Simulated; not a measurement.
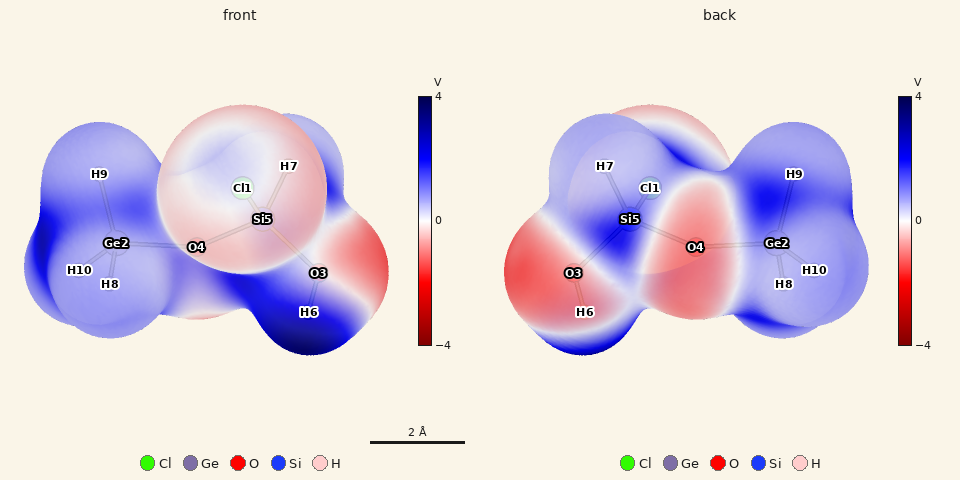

Figure. ClGeH5O2Si. The molecular electrostatic potential painted on the density surface at 0.004 e/bohr³, seen from the front and from behind; the colour scale runs from red (negative) to blue (positive).

Geometry: PBE-D3(BJ)/def2-SVP.

Level of theory: isolated molecule in a Gaussian basis; Kohn-Sham density functional theory, functional PBE0.

The calculation's input:

```
crystal:
  periodic: [false, false, false]
  atoms:
    - {symbol: Cl, position_ang: [-0.346156, 2.700769, 0.660833]}
    - {symbol: Ge, position_ang: [1.405551, -0.235227, 1.696107]}
    - {symbol: O, position_ang: [-2.309108, 0.582252, -0.472571]}
    - {symbol: O, position_ang: [-0.351287, -0.270986, 1.251850]}
    - {symbol: Si, position_ang: [-1.438751, 0.924746, 0.899088]}
    - {symbol: H, position_ang: [-1.786447, 0.372650, -1.266809]}
    - {symbol: H, position_ang: [-2.447568, 1.121374, 1.971894]}
    - {symbol: H, position_ang: [2.217571, 0.200803, 0.450909]}
    - {symbol: H, position_ang: [1.605312, 0.743639, 2.879743]}
    - {symbol: H, position_ang: [1.718255, -1.695717, 2.096093]}
basis:
  gaussian:
    orbitals: def2-SVPD
total_charge: 0
magnetization:
  spin_polarized: false
hamiltonian:
  xc: pbe0
output:
  forces: true
  orbitals: {seedname: orbitals}
```

Launched as:

```sh
dft run input.yaml --threads 2 --pin off --max-ram 4350MiB --events-out events.jsonl --progress --plain --runs-dir runs
```

**Where is the surface potential most negative and most positive?**

The most negative region (about −1.4 V) lies over O3, the most positive (about +3.5 V) over H6. Cl1 shows a σ-hole: about +0.3 V at the tip opposite its bond, against about −0.2 V on its flanks. O3 is a likely acceptor of a hydrogen bond.

**How polar is the molecule by this calculation?**

Its dipole moment is 2.12 D.

Time and hardware: the run behind this (10 atoms in its input) took 9.6 s (wall time) on 2 threads of AMD EPYC 7R43 (Zen 3). The host was shared with other jobs. The program was a development build.
